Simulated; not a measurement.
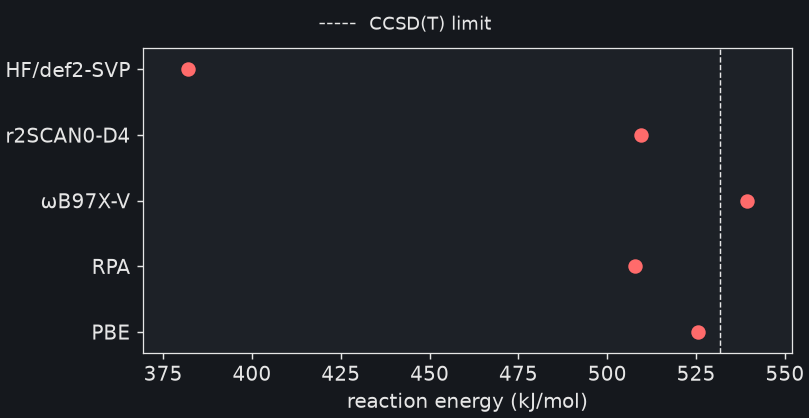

Electronic reaction energy of CH₅BClFSi (BC[SiH](F)Cl) → BSiH₃ClF (B[SiH](F)Cl) + CH₂ ([CH2]) [triplet] (SMILES in brackets) at several levels (functionals in def2-TZVPP unless a basis is named), isolated molecules at PBE0-D4 triple-zeta geometries, minima by their frequencies, no zero-point or thermal terms. The line is frozen-core CCSD(T) at the basis limit (MP2 extrapolated from triple and quadruple zeta, plus CCSD(T) less MP2 in a smaller set). RPA holds a correlation term that converges slowly with the basis, so part of the distance to the limit is basis error. No dispersion term is added to PBE. The distance of HF/def2-SVP to the limit includes basis error. The limit lies 12.1 kJ/mol from CCSD(T)/def2-TZVPP, so the line itself is uncertain by a part of that.

### What do zero-point energy and temperature add?

Zero-point change −27.9 kJ/mol; at 298.15 K and 1 bar the CCSD(T) limit plus thermal terms gives an enthalpy of reaction of 510.3 and a free energy of 461.4 kJ/mol (harmonic PBE0-D4 modes, ideal gas).

### What range do the values span, the line included?

From 381.9 kJ/mol (HF/def2-SVP) to 539.4 kJ/mol (ωB97X-V).

Note: one conformer of each flexible molecule; other spin states of the triplet species weren't compared here.
